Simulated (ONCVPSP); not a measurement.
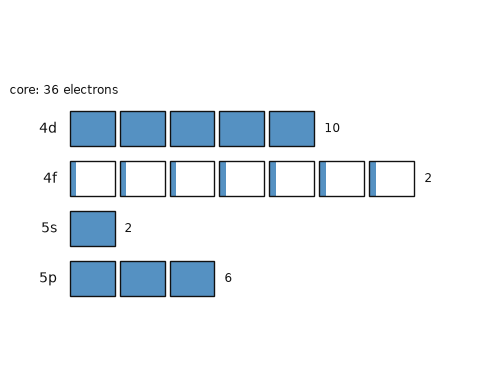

*The valence shells of the reference configuration: a box for each of the 2l + 1 orbitals, shaded by the share of the shell that is filled, with the electron count at the right.*

## Pseudopotential generation for Pr

- system: praseodymium (Pr, Z = 59), core [Kr], reference valence 4d10 4f2 5s2 5p6 (an ion of charge +3), valence charge 23.
- method: ONCV potential, LDA (Perdew-Zunger), scalar-relativistic, made with ONCVPSP 4.0.1

### The input
```
# ATOM AND REFERENCE CONFIGURATION
# atsym  z   nc   nv     iexc    psfile
  Pr 59.00    8    4        3      upf
#
#   n    l    f
    1    0    2.00
    2    0    2.00
    2    1    6.00
    3    0    2.00
    3    1    6.00
    3    2   10.00
    4    0    2.00
    4    1    6.00
    4    2   10.00
    4    3    2.00
    5    0    2.00
    5    1    6.00
#
# PSEUDOPOTENTIAL AND OPTIMIZATION
# lmax
    3
#
#   l,   rc,      ep,       ncon, nbas, qcut
    0    1.55    0.00    4    8    4.60
    1    2.05    0.00    3    8    8.00
    2    0.80    0.00    4    7   12.70
    3    0.80    0.00    4    8   17.50
#
# LOCAL POTENTIAL
# lloc, lpopt,  rc(5),   dvloc0
    3    5    0.80    0.00
#
# VANDERBILT-KLEINMAN-BYLANDER PROJECTORs
# l, nproj, debl
    0    2    2.80
    1    1    2.40
    2    2    3.10
    3    0    1.70
#
# MODEL CORE CHARGE
# icmod, fcfact, rcfact
    1    0.50    0.00
#
# LOG DERIVATIVE ANALYSIS
# epsh1, epsh2, depsh
   -7.00    5.00    0.04
#
# OUTPUT GRID
# rlmax, drl
    6.00    0.01
#
# TEST CONFIGURATIONS
# ncnf
    4
# nvcnf
#   n    l    f
    5
    4    2   10.00
    4    3    3.00
    5    0    2.00
    5    1    6.00
    6    0    2.00
#
    5
    4    2   10.00
    4    3    3.00
    5    0    2.00
    5    1    6.00
    6    0    1.00
#
    4
    4    2   10.00
    4    3    3.00
    5    0    2.00
    5    1    6.00
#
    5
    4    2   10.00
    4    3    3.00
    5    0    2.00
    5    1    6.00
    6    1    1.00
#
```

Run as:
```bash
oncvpsp.x < Pr.dat > Pr.out
```

### Output (extracts)
```
ONCVPSP  (Optimized Norm-Conservinng Vanderbilt PSeudopotential)
scalar-relativistic version 4.0.1

#   n    l    f        energy (Ha)
    1    0    2.00    -1.5363130E+03
    2    0    2.00    -2.4813891E+02
    2    1    6.00    -2.2224834E+02
    3    0    2.00    -5.4424912E+01
    3    1    6.00    -4.6224565E+01
    3    2   10.00    -3.4681782E+01
    4    0    2.00    -1.1703344E+01
    4    1    6.00    -9.0161473E+00
    4    2   10.00    -5.1698931E+00
    4    3    2.00    -1.1069951E+00
    5    0    2.00    -2.4187163E+00
    5    1    6.00    -1.7343227E+00

Reference configufation results
  iterations    23
  all-electron total energy (Ha)   -9.22918671D+03

Begin loop to  construct optimized pseudo wave functions
and semi-local pseudopoentials for all angular momenta

   Wellstate for l =  0  n =  7
     eigenvalue =   0.3813
     asymptotic potential =   0.8813
     half-point radius =  3.0520

Calculating optimized projector #   1

 for l=   0

    Fraction of norm inside rc  0.604635
    Optimizing pswf for qcut=   4.61 a_B^-1,  ecut=  10.61 Ha
    Residual kinetic energy error=  7.57D-03 Ha

    Energy error per electron        Cutoff
         Ha          eV             Ha
         0.01000     0.27211       10.12
         0.00100     0.02721       40.19
         0.00010     0.00272       70.68
         0.00001     0.00027       83.52

Calculating optimized projector #   2

 for l=   0

    Fraction of norm inside rc  0.035449
    Optimizing pswf for qcut=   4.61 a_B^-1,  ecut=  10.61 Ha
    Residual kinetic energy error=  3.28D-03 Ha

    Energy error per electron        Cutoff
         Ha          eV             Ha
         0.01000     0.27211        8.88
         0.00100     0.02721       13.95
         0.00010     0.00272       38.96
         0.00001     0.00027       73.26

Calculating optimized projector #   1

 for l=   1

    Fraction of norm inside rc  0.771863
    Optimizing pswf for qcut=   7.99 a_B^-1,  ecut=  31.95 Ha
    Residual kinetic energy error=  9.40D-09 Ha

    Energy error per electron        Cutoff
         Ha          eV             Ha
         0.01000     0.27211       12.82
         0.00100     0.02721       17.76
         0.00010     0.00272       21.54
         0.00001     0.00027       24.84

WARNING wellstate: negative energy specified for n= 5 l=  2
WARNING scattering state with energy  0.25000000
WARNING will be used for the first projector

   Wellstate for l =  2  n =  6
     eigenvalue =   0.2500
     asymptotic potential =   0.7500
     half-point radius =  2.5290

Calculating optimized projector #   1

 for l=   2

    Fraction of norm inside rc  0.650486
    Optimizing pswf for qcut=  12.72 a_B^-1,  ecut=  80.88 Ha
    Residual kinetic energy error=  1.22D-03 Ha

    Energy error per electron        Cutoff
         Ha          eV             Ha
         0.01000     0.27211       67.09
         0.00100     0.02721       82.41
         0.00010     0.00272      212.69
         0.00001     0.00027      270.86

Calculating optimized projector #   2

 for l=   2

    Fraction of norm inside rc  0.015444
    Optimizing pswf for qcut=  12.72 a_B^-1,  ecut=  80.88 Ha
    Residual kinetic energy error=  1.53D-04 Ha

    Energy error per electron        Cutoff
         Ha          eV             Ha
         0.01000     0.27211       48.96
         0.00100     0.02721       67.39
         0.00010     0.00272       83.65
         0.00001     0.00027      136.39

Calculating optimized projector #   1

 for l=   3

    Fraction of norm inside rc  0.418002
    Optimizing pswf for qcut=  17.48 a_B^-1,  ecut= 152.81 Ha
    Residual kinetic energy error=  6.21D-04 Ha

    Energy error per electron        Cutoff
         Ha          eV             Ha
         0.01000     0.27211      127.09
         0.00100     0.02721      147.59
         0.00010     0.00272      376.86
         0.00001     0.00027      456.31

Construct Vanderbilt / Kleinmman-Bylander projectors

B matrix Hermiticity error, ll=   0
   1   2   -2.3911E-04

  Orthonormal projector coefficients  2.6364E+01  2.3202E+00

B matrix Hermiticity error, ll=   2
   1   2   -8.4760E-04

  Orthonormal projector coefficients -2.2548E+01  1.7772E+01

Model core correction analysis
  based on d2Exc/dn_idn_j

d2excae - all-electron derivatives

   -2.952635D-02   -2.102922D-02   -7.652186D-03   -5.219439D-03
   -2.102928D-02   -1.879159D-02   -1.306028D-02   -1.006275D-02
   -7.652201D-03   -1.306062D-02   -2.299694D-02   -1.998176D-02
   -5.219503D-03   -1.006315D-02   -1.998181D-02   -1.861049D-02

d2excps - pseudofunction derivatives with no core correction

   -4.842696D-02   -3.439862D-02   -9.855979D-03   -5.990829D-03
   -3.439883D-02   -2.755444D-02   -1.500455D-02   -1.123820D-02
   -9.855091D-03   -1.500366D-02   -2.425224D-02   -2.123515D-02
   -5.989963D-03   -1.123740D-02   -2.123523D-02   -1.966468D-02

rms 2nd derivative error    7.152578E-03

Polynomial model core charge

d2excps - pseudofunction derivatives with core correction

   -3.168758D-02   -2.311618D-02   -8.028384D-03   -5.057441D-03
   -2.311625D-02   -1.972057D-02   -1.337094D-02   -1.032281D-02
   -8.028419D-03   -1.337133D-02   -2.311656D-02   -2.046642D-02
   -5.057512D-03   -1.032326D-02   -2.046648D-02   -1.912894D-02

rms 2nd derivative error    9.893665E-04

Pseudoatom total energy -230.759434

Diagnostic tests using Vanderbilt-Kleinman-Bylander pseudopotentials
  1 or more projectors used as specified by nproj input data

   l    rcore       rmatch      e in        delta e   norm test  slope test

   0   1.5546296   1.6018315  -2.4187163  -0.0000165   1.0000861   1.0001082
run_diag: lschvkbbe ERROR   2   2   0  60  3.81283710E-01  3.55796063E-01
   0   1.5546296   1.6018315   0.3812837  -0.0254876   1.0714655   1.0096670

   1   2.0593588   2.1218854  -1.7343227  -0.0000050   0.9999965   1.0000071

   2   0.8002968   0.8245955  -5.1698931  -0.0005171   1.0006331   1.0005633
   2   0.8002968   0.8245955   0.2500000  -0.0013314   1.0004328   1.0004328

   3   0.8002968   0.8245955  -1.1069951   0.0003031   1.0000691   0.9996070

 Testing for bound ghosts
   n   l    E NL Schr. Eq   E Basis Diag.   E Cutoff

       0                      -33.589539    108.32  WARNING - GHOST(-)
   1   0       -2.418733       -2.418466    108.32

       1                      -25.126284     52.56  WARNING - GHOST(-)
   2   1       -1.734328       -1.734149     52.56

   3   2       -5.170410       -5.169059    403.06

 Testing for highly-localized positive-energy ghosts
       l    <radius>/rc     E Basis Diag.   E Cutoff

       0        0.286676        0.399333    108.32  WARNING - GHOST(+)

       2        0.964056       17.496016    403.06  WARNING - GHOST(+)

Test configuration 0

   n   l     f        eae           eps        diff
   1   0  2.0000-1536.31299174
   2   0  2.0000 -248.13891417
   2   1  6.0000 -222.24833979
   3   0  2.0000  -54.42491191
   3   1  6.0000  -46.22456461
   3   2 10.0000  -34.68178214
   4   0  2.0000  -11.70334384
   4   1  6.0000   -9.01614731
   4   2 10.0000   -5.16989309   -5.17041019   -5.17D-04
   4   3  2.0000   -1.10699514   -1.10669200    3.03D-04
   5   0  2.0000   -2.41871630   -2.41873281   -1.65D-05
   5   1  6.0000   -1.73432267   -1.73432769   -5.02D-06

    Total energies and differences
      AE_ref= -9.22918671D+03  AE_tst= -9.22918671D+03  dif=  0.00D+00
      PS_ref= -2.30759434D+02  PS_tst= -2.30759434D+02  dif=  2.84D-13
      PSP excitation error= -2.84D-13

Test configuration 1

psatom: WARNING lschvkbb convergence error n,l,iter=   4   3  50
ea(ii),et,emin,emax -7.824467E-02 -7.042020E-02 -7.042020E-02 -7.042020E-02
run_config: WARNING for fully non-local PS atom, stg. 2
 WARNING no output for configuration 2

Test configuration 2

   n   l     f        eae           eps        diff
   1   0  2.0000-1535.42805917
   2   0  2.0000 -247.23177751
   2   1  6.0000 -221.34468876
   3   0  2.0000  -53.48661998
   3   1  6.0000  -45.28705842
   3   2 10.0000  -33.74710469
   4   0  2.0000  -10.78730652
   4   1  6.0000   -8.10657875
   4   2 10.0000   -4.27252022   -4.26521406    7.31D-03
   4   3  3.0000   -0.26804916   -0.26466959    3.38D-03
   5   0  2.0000   -1.65628137   -1.65956439   -3.28D-03
   5   1  6.0000   -1.00895821   -1.01334033   -4.38D-03
   6   0  1.0000   -0.30628012   -0.30652499   -2.45D-04

    Total energies and differences
      AE_ref= -9.22918671D+03  AE_tst= -9.23038899D+03  dif= -1.20D+00
      PS_ref= -2.30759434D+02  PS_tst= -2.31958396D+02  dif= -1.20D+00
      PSP excitation error= -3.32D-03

Test configuration 3

   n   l     f        eae           eps        diff
   1   0  2.0000-1535.68228434
   2   0  2.0000 -247.48434887
   2   1  6.0000 -221.59744368
   3   0  2.0000  -53.73718055
   3   1  6.0000  -45.53765852
   3   2 10.0000  -33.99789701
   4   0  2.0000  -11.03837532
   4   1  6.0000   -8.35788402
   4   2 10.0000   -4.52422883   -4.51629572    7.93D-03
   4   3  3.0000   -0.51887742   -0.51514926    3.73D-03
   5   0  2.0000   -1.91029841   -1.91366661   -3.37D-03
   5   1  6.0000   -1.26064766   -1.26518483   -4.54D-03

    Total energies and differences
      AE_ref= -9.22918671D+03  AE_tst= -9.22999108D+03  dif= -8.04D-01
      PS_ref= -2.30759434D+02  PS_tst= -2.31560082D+02  dif= -8.01D-01
      PSP excitation error= -3.72D-03

Test configuration 4

psatom: WARNING lschvkbb convergence error n,l,iter=   3   1   2
ea(ii),et,emin,emax -3.454912E-01 -3.800403E-01 -3.800403E-01 -3.800403E-01
run_config: WARNING for fully non-local PS atom, stg. 2
 WARNING no output for configuration 5
```

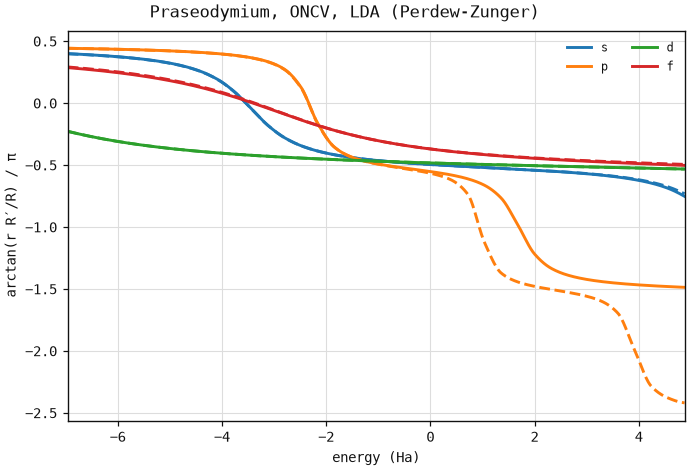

*Unwrapped phase arctan(r R′/R) in units of π against energy, all-electron (solid) and pseudo (dashed); the pseudo phase is matched to the all-electron one at the reference energy. Here R(r) is the radial function.*

- Ghost states: Going away from the reference energies, the phases part by more than π/2 in: p at about 1.1 Ha (above its reference energy, pseudo phase lower). Such a step is either a state that only one of the two atoms has or an ordinary level shifted in energy. The separate test gives: GHOST(-) flagged for s at -914.0 eV, p at -683.7 eV; GHOST(+) flagged for s at 10.9 eV (flags above 300 eV left out). The bound ghosts lie below the range of the plot.
- Poles, where the radial function vanishes at the test radius: s: all-electron at 0.2 Ha, pseudo at 0.2 Ha; p: all-electron at -0.9 Ha, pseudo at -0.9 and 2.3 Ha; d: all-electron at 1.6 Ha, pseudo at 1.6 Ha; f: all-electron at 4.7 Ha, pseudo at no energy in the range.
- Range over which the phases agree within 0.05 rad: s: up to about 4.7 Ha; p: up to about 0.0 Ha; d: over the whole range drawn; f: over the whole range drawn.

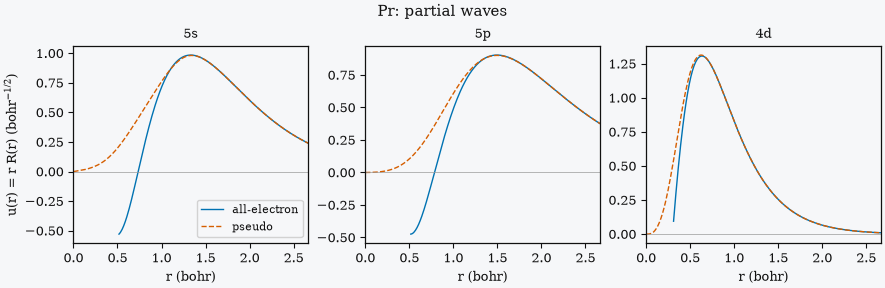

*Partial waves u(r) = r R(r), all-electron (solid) and pseudo (dashed). The innermost oscillations of some all-electron curves aren't drawn. Reference configuration 4d10 4f2 5s2 5p6.*

- Matching radii: 5s at 1.55 bohr; 5p at 2.05 bohr; 4d at 0.80 bohr. The curves merge smoothly, so the plot gives these only roughly.
- Nodes of the pseudo-waves: 5s has no node; 5p has no node; 4d has no node.
- Cutoffs needed: 148 Ha (loose) and 377 Ha (tight), as the cutoffs at which the residual kinetic energy of the hardest occupied pseudo-wave falls to 1 and 0.1 mHa per electron. The potential isn't sound: its ghost test gives GHOST(-) flagged for s at -914.0 eV, p at -683.7 eV; GHOST(+) flagged for s at 10.9 eV (flags above 300 eV left out).

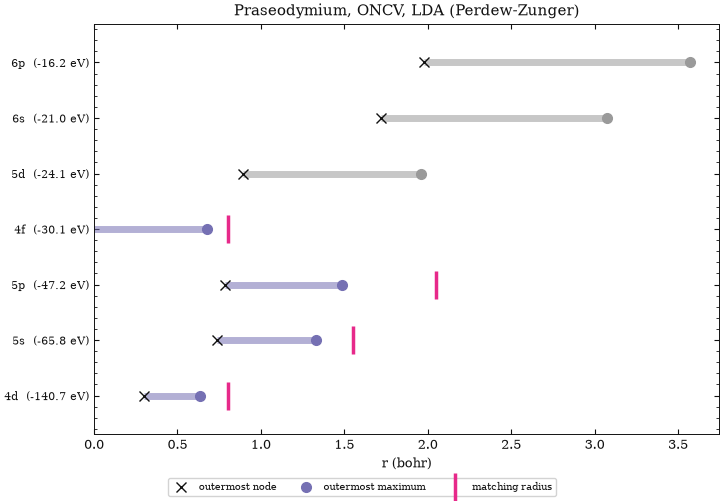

*Outer shells of the all-electron reference atom: each bar runs from the outermost node (or the nucleus) to the outermost maximum of u(r); the tick is the radius chosen for the pseudo-wave. Shells without a tick have no pseudo-wave of their own. Levels, nodes and maxima are from ld1.x, scalar-relativistic.*

- Radii against the shells: 4d: 0.80 bohr, outside the maximum; 5s: 1.55 bohr, outside the maximum; 5p: 2.05 bohr, outside the maximum; 4f: 0.80 bohr, outside the maximum.

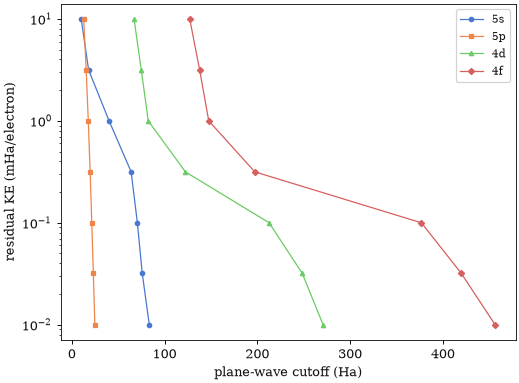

*Residual kinetic energy of the pseudo-waves (the first of each channel, and further valence shells) beyond the plane-wave cutoff, as the generator prints it.*

- Cutoffs for 1 mHa per electron: 4f: 148 Ha; 4d: 82 Ha; 5s: 40 Ha; 5p: 18 Ha.
- Cutoffs for the occupied states: 148 Ha for 1 mHa and 377 Ha for 0.1 mHa per electron. The first is set by 4f.
- Hardest wave at 1 mHa per electron: 4f, with rc = 0.80 bohr and qcut = 17.5 1/bohr. The optimisation minimises, but can't always remove, the kinetic energy above qcut²/2 = 153.1 Ha, and a larger rc would as a rule soften the wave at some cost in transferability.

### Results in brief

- outcome: generated, with a ghost state
- cutoffs needed: 148 Ha and 377 Ha (the cutoffs at which the residual kinetic energy of the hardest occupied pseudo-wave falls to 1 and 0.1 mHa per electron)
- ghost test: GHOST(-) flagged for s at -914.0 eV, p at -683.7 eV; GHOST(+) flagged for s at 10.9 eV (flags above 300 eV left out)
- configuration tests: 2 of 4 tests not solved
- rms error of d²Exc/dni dnj: 7.15 mHa without and 0.99 mHa with the model core
- largest excitation error among the tests solved: -101 meV (all-electron minus pseudo) for 4d10 4f3 5s2 5p6
- clearest signs, in the scattering phases, of states that the all-electron atom lacks: p near 2.3 Ha
- range over which the phases arctan(r R′/R) at the test radius agree within 0.05 rad (a looser test near the poles than one of phase shifts): s: up to about 4.7 Ha; p: up to about 0.0 Ha; d: over the whole range computed; f: over the whole range computed
- hardware: 1 CPU thread, shared host
- wall time: 5.5 s

### Notes

The potential has a bound ghost state, so it can't be used as it stands. Warnings of the program, in the generation or the tests: wellstate: negative energy specified for n= 5 l= 2; psatom: WARNING lschvkbb convergence error n,l,iter= 3 1 2.
